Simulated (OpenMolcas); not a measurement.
# BCl2F (SMILES FB(Cl)Cl): CPF/ANO-XS-VDZ (DKH2)

Aim: the energy change on altering one bond length of BCl2F at CPF/ANO-XS-VDZ (DKH2), from 2 runs. 

The results are computed with OpenMolcas 26.06.

2 further runs of the same task are left out: 2 set aside as unsound or not needed.

## Step 1: The molecule

BCl2F has 4 atoms, charge 0, and is taken as a singlet. As SMILES, `FB(Cl)Cl`. Geometry: relaxed at GFN2-xTB.

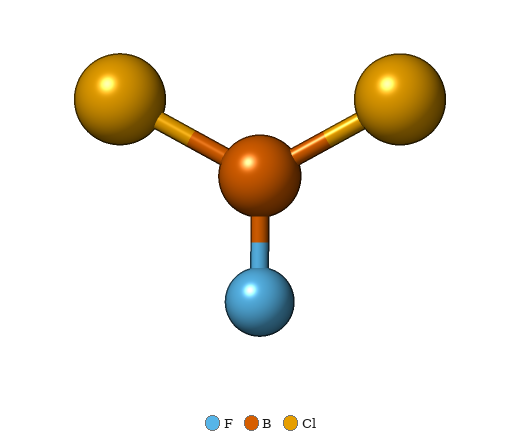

The structure, seen from a chosen angle (fluorine blue, boron orange, chlorine amber).

## Step 2: The energy at CPF/ANO-XS-VDZ (DKH2)

Input file geom.xyz:

```xyz
4

F      0.114530    -1.157550    -0.772510
B      0.005090    -0.058900    -0.043290
Cl    -1.540110     0.360660     0.561040
Cl     1.420490     0.855790     0.254760
```

Input file job.inp:

```
&gateway
 coord = geom.xyz
 basis = ANO-XS-VDZ
 group = NoSym

&seward
 relativistic = R02E00

&scf
 prorbitals = 0

&motra
 frozen = 12

&guga
 electrons = 24
 spin = 1
 inactive = 12
 active = 0
 ciall = 1

&cpf
 cpf
```

Started as:

```
export MOLCAS_MEM=1860
pymolcas job.inp > job.log
```

Output:

```text
--- Start Module: gateway ---
[...]
--- Stop Module: gateway /rc=_RC_ALL_IS_WELL_ ---
[...]
      Basis functions           44
[...]
       Convergence after  11 Iterations
[...]
::    Total SCF energy                              -1046.0346891210
[...]
      Total spin, S                                     0.0000000000
[...]
      *** WARNING: Default frozen orbitals is overwritten by user input.
      *** Default values:  12
[...]
--- Start Module: guga ---
[...]
--- Stop Module: guga /rc=_RC_ALL_IS_WELL_ ---
--- Start Module: cpf ---
[...]
      Active orbitals                            0       0
[...]
      Spin quantum number                      0.0
[...]
     FINAL CPF ENERGY        -1046.30114907
     FINAL CORRELATION ENERGY   -0.26645995  REFERENCE ENERGY   -1046.03468912
[...]
      Total electronic charge=   48.000000
      Total            charge=    0.000000
[...]
      Dipole Moment (debye):
      Origin of the operator (angstrom)=   -0.0195    0.1991    0.1338
                   X= -4.2765E-02               Y=  3.9442E-01               Z=  2.5088E-01           Total=  4.6940E-01
      Quadrupole Moment (debye*angstrom):
[...]
--- Stop Module: cpf /rc=_RC_ALL_IS_WELL_ ---
[...]
```

It took 2.9 s on 1 thread of Arm Neoverse V1, shared host; peak memory 0.38 GiB.

## Step 3: The distorted shape

Input file geom.xyz:

```xyz
4

F     -0.039954    -1.115604    -0.712091
B     -0.149394    -0.016954     0.017129
Cl    -1.540110     0.360660     0.561040
Cl     1.266006     0.897736     0.315179
```

Input file job.inp:

```
* BCl2F CPF
>>> EXPORT MOLCAS_PRINT=2
&GATEWAY
COORD
geom.xyz
BASIS
ANO-XS-VDZ
GROUP
NoSym
&SEWARD
RELATIVISTIC
R02E00
&SCF
PRORBITALS
0
&MOTRA
FROZEN
12
&GUGA
ELECTRONS
24
SPIN
1
INACTIVE
12
ACTIVE
0
CIALL
1
&CPF
CPF
```

Started as:

```
export MOLCAS_MEM=1860
pymolcas job.inp > job.log
```

Output:

```text
--- Start Module: gateway ---
[...]
--- Stop Module: gateway /rc=_RC_ALL_IS_WELL_ ---
[...]
      Basis functions           44
[...]
       Convergence after  11 Iterations
[...]
::    Total SCF energy                              -1045.9987488284
[...]
      Total spin, S                                     0.0000000000
[...]
      *** WARNING: Default frozen orbitals is overwritten by user input.
      *** Default values:  12
[...]
--- Start Module: guga ---
[...]
--- Stop Module: guga /rc=_RC_ALL_IS_WELL_ ---
--- Start Module: cpf ---
[...]
      Active orbitals                            0       0
[...]
      Spin quantum number                      0.0
[...]
     FINAL CPF ENERGY        -1046.26178459
     FINAL CORRELATION ENERGY   -0.26303577  REFERENCE ENERGY   -1045.99874883
[...]
      Total electronic charge=   48.000000
      Total            charge=    0.000000
[...]
      Dipole Moment (debye):
      Origin of the operator (angstrom)=   -0.1200    0.2264    0.1731
                   X= -7.8230E-01               Y=  5.1125E-01               Z=  4.8420E-01           Total=  1.0525E+00
      Quadrupole Moment (debye*angstrom):
[...]
--- Stop Module: cpf /rc=_RC_ALL_IS_WELL_ ---
[...]
```

Run time: 2.9 s. Hardware: 1 thread of Arm Neoverse V1, shared host; peak memory 0.38 GiB.

## Step 4: Results

Level: CPF/ANO-XS-VDZ (DKH2), 12 core orbitals frozen.

| quantity | value |
| --- | --- |
| first shape: total energy | -1046.30115 Eh |
| first shape: dipole moment (mean-field density) | 0.45 D |
| first shape: HOMO energy (Hartree–Fock orbitals) | -13.17 eV |
| first shape: LUMO energy (Hartree–Fock orbitals) | 2.79 eV |
| first shape: HOMO–LUMO gap (Hartree–Fock orbitals) | 15.96 eV |
| first shape: correlation energy (12 core orbitals frozen) | -266.5 mEh |
| distorted shape: total energy | -1046.26178 Eh |
| distorted shape: dipole moment (mean-field density) | 1.07 D |
| distorted shape: HOMO energy (Hartree–Fock orbitals) | -13.05 eV |
| distorted shape: LUMO energy (Hartree–Fock orbitals) | 3.34 eV |
| distorted shape: HOMO–LUMO gap (Hartree–Fock orbitals) | 16.40 eV |
| distorted shape: correlation energy (12 core orbitals frozen) | -263.0 mEh |
| energy change with the B2–Cl3 bond shortened from 1.711 to 1.540 Å | 1.071 eV |

**Reading.** With the B2–Cl3 bond shortened from 1.711 to 1.540 Å the energy rises by 1.07 eV (103 kJ/mol). The first shape isn't relaxed at this level, so the change isn't measured from a minimum.
